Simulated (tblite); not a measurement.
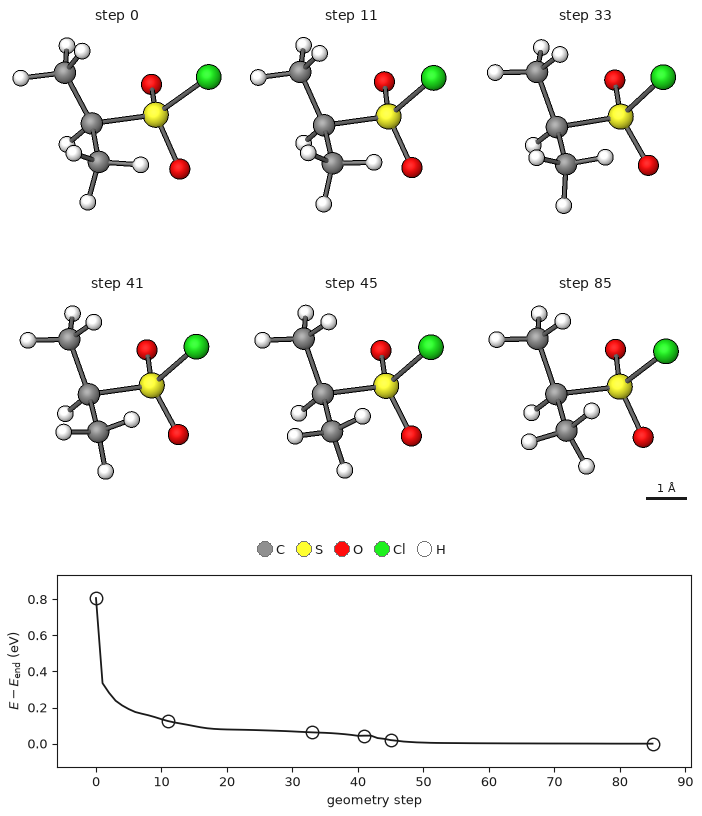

Frames of a relaxation of C$_{3}$H$_{7}$ClO$_{2}$S, marked on the history of the run. Style: ball-and-stick. Shown at a tilt.

Computed with GFN2-xTB geometry optimisation, gas phase in tblite. 

Question: Describe the path.

Answer: The atom that moves furthest after the best rigid fit is an H atom (0.83 Å). Largest moves by element: H 0.83 Å, Cl 0.31 Å, S 0.20 Å, O 0.15 Å, C 0.13 Å. Near-neighbour distances that change, for instance: O–S 1.525 → 1.428 Å, C–S 1.771 → 1.821 Å, O–S 1.470 → 1.428 Å, C–H 1.130 → 1.088 Å. Among the angles between lasting bonds that change: C–S–Cl 113.2° → 102.4°, O–S–O 108.6° → 118.4°, C–C–S 113.9° → 106.6°. Groups turn about C–C by about 50°. The energy falls by 0.807 eV in 85 geometry steps. From step 0 to 11: the Cl atom moves most (0.23 Å), energy −0.682 eV. From step 11 to 33: an H atom moves most (0.20 Å), energy −0.063 eV. From step 33 to 41: an H atom moves most (0.27 Å), energy −0.018 eV. From step 41 to 45: an H atom moves most (0.14 Å), energy −0.025 eV. From step 45 to 85: an H atom moves most (0.21 Å), energy −0.020 eV.
